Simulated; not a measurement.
## Electronic structure of Al$_{2}$H$_{4}$O$_{3}$···HCl in real space

Input file:

```
crystal:
  periodic: [false, false, false]
  atoms:
    - { symbol: Al, position_ang: [0.0, 0.0, 0.0] }
    - { symbol: Cl, position_ang: [0.0, 0.0, 2.58] }
    - { symbol: O, position_ang: [1.5415, 0.0, -0.89] }
    - { symbol: H, position_ang: [1.8414, -0.9519, -1.0449] }
    - { symbol: O, position_ang: [-1.5415, 0.0, -0.89] }
    - { symbol: H, position_ang: [-2.0512, -0.8467, -0.6815] }
    - { symbol: O, position_ang: [0.0932, 1.9717, 0.6559] }
    - { symbol: Al, position_ang: [0.7263, 2.4933, 2.2356] }
    - { symbol: H, position_ang: [1.2212, 1.4323, 3.2665] }
    - { symbol: H, position_ang: [0.7864, 4.0116, 2.5891] }
    - { symbol: H, position_ang: [0.0666, 1.4096, 1.8287] }
basis:
  gaussian: { orbitals: def2-SVP }
hamiltonian:
  xc: pbe0
  dispersion: d4
relax:
  f_tol: 0.15
  max_steps: 25
  restrain:
    - { distance: [0, 6], at: 1.78, k: 30.0 }
    - { distance: [10, 1], at: 1.37, k: 30.0 }
    - { distance: [0, 1], at: 3.43, k: 30.0 }
    - { distance: [10, 6], at: 2.21, k: 30.0 }
output:
  orbitals: {}
```

Launched as:

```sh
dft run input.yaml --threads 4 --pin off --max-ram 5120MiB --backend cpu --events-out ev --progress --plain --runs-dir out
```

The fields are those of the run's last geometry, not of the input's.

Not at a stationary point (largest force 1.2 eV/Å).

All numbers below come from RKS PBE0-D4/def2-SVP.

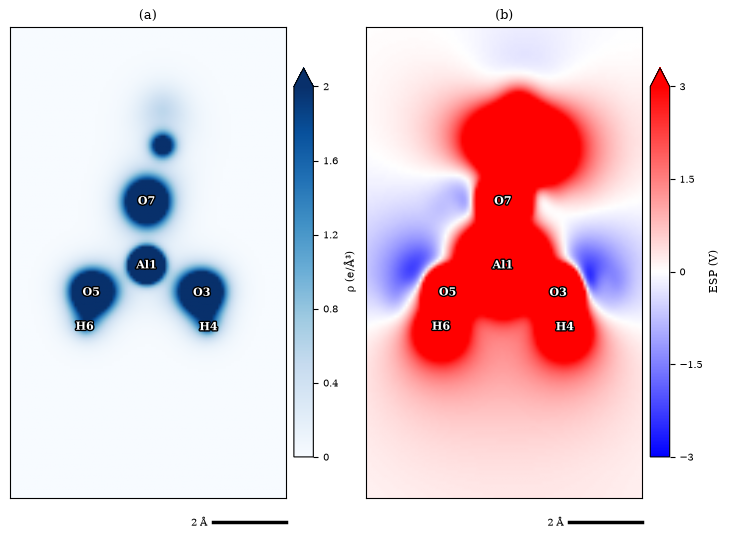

Figure 1. (a) total electron density; (b) electrostatic potential on the plane of atoms Al1, O3 and H4.

Describe what can be read from this map.

- The section cuts through Al, O and H sites.
- Al–O (1.69 Å): the density is about 0.85 e/Å³ at the midpoint.
- O–H (0.96 Å): ρ is about 3.7 e/Å³ halfway.
- Al–O (1.75 Å): the density is about 0.76 e/Å³ at the midpoint.
- Outside the dense part of the complex the potential is most negative (−2.3 V) near O3.

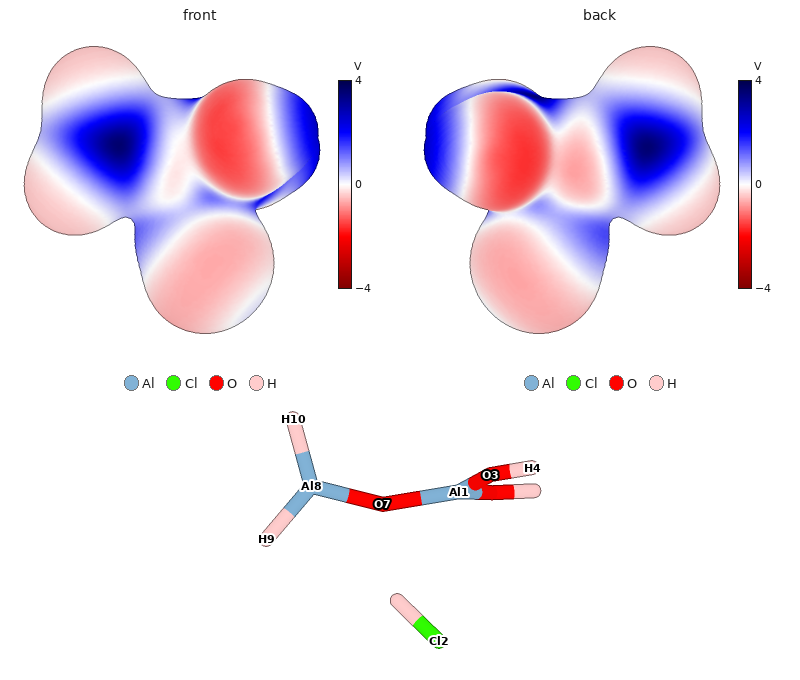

Figure 2. The molecular electrostatic potential painted on the density surface at 0.002 e/bohr³, seen from the front and from behind; the colour scale runs from red (negative) to blue (positive). The bare structure is drawn below in the same view.

Describe the electrostatic potential map.

The most negative region (about −1.6 V) lies over O5, the most positive (about +3.4 V) over Al1 and Al8. Cl2 shows a σ-hole: about +0.2 V at the tip opposite its bond, against about −0.5 V on its flanks. O5 is a likely acceptor of a hydrogen bond.

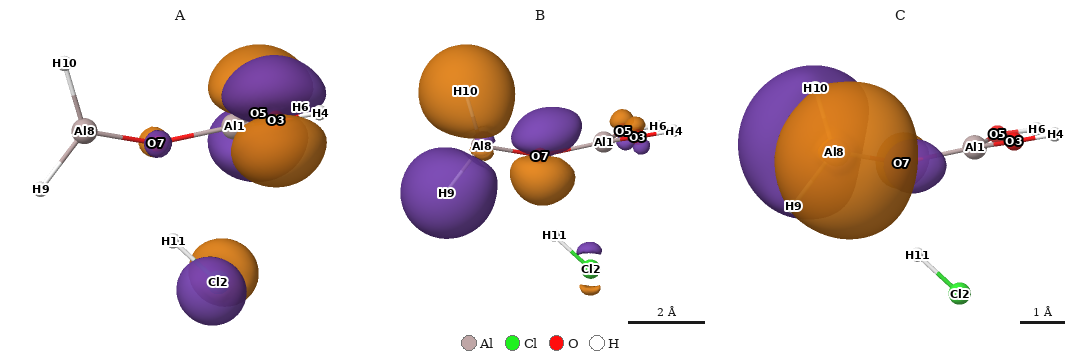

Figure 3. Three frontier orbitals at ±0.08 Å⁻³ᐟ² (orange and purple are the two phases), in no order.

Which picture is the HOMO−1, the HOMO and the LUMO?

A is the HOMO−1 (−8.82 eV). Its weight (Hirshfeld) is mainly on O5 (about 45 %), O3 (about 35 %) and Cl2 (about 5 %); largely a combination of lone pairs on O5, O3 and Cl2. B is the HOMO (−8.17 eV). Its weight (Hirshfeld) is mainly on H10 (about 25 %), Al8 (about 25 %), H9 (about 25 %) and O7 (about 20 %). C is the LUMO (−0.89 eV). Its weight (Hirshfeld) is mainly on Al8 (about 80 %) and O7 (about 5 %).

What is the HOMO–LUMO gap?

7.28 eV between the orbital energies.

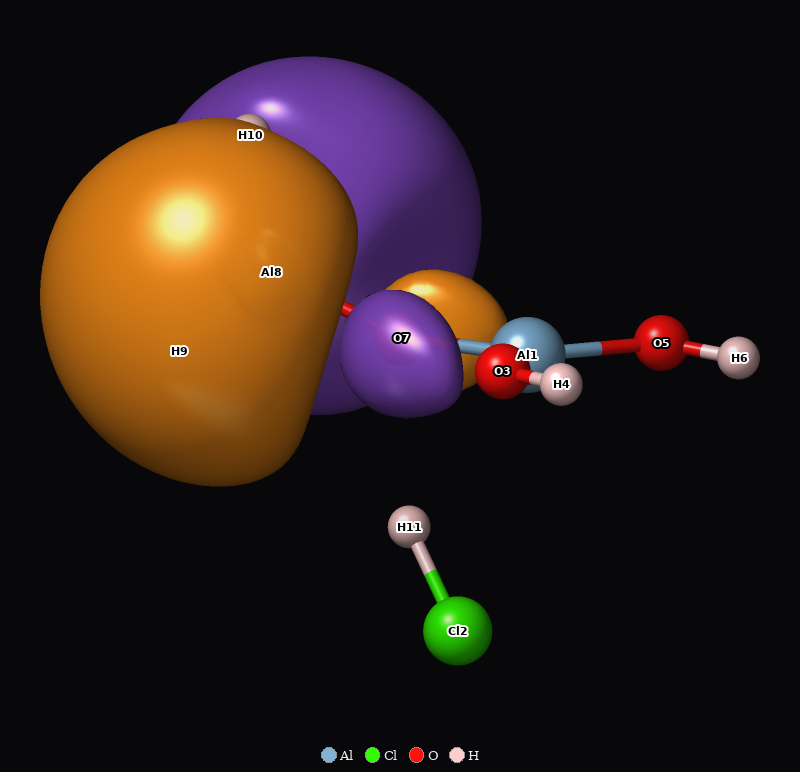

Figure 4. The LUMO at ±0.06 Å⁻³ᐟ² (orange and purple are the two phases), seen at a tilt.

What is the character of this orbital?

Its weight (Hirshfeld) is mainly on Al8 (about 80 %) and O7 (about 5 %). Its energy is −0.89 eV.

Time and hardware: the PBE0-D4/def2-SVP relaxation behind this (11 atoms in its input) took 43 s of wall time on 4 threads of Arm Neoverse V1, with a peak memory of 0.31 GiB. The host was shared, so the time is rough. The program was a development build.
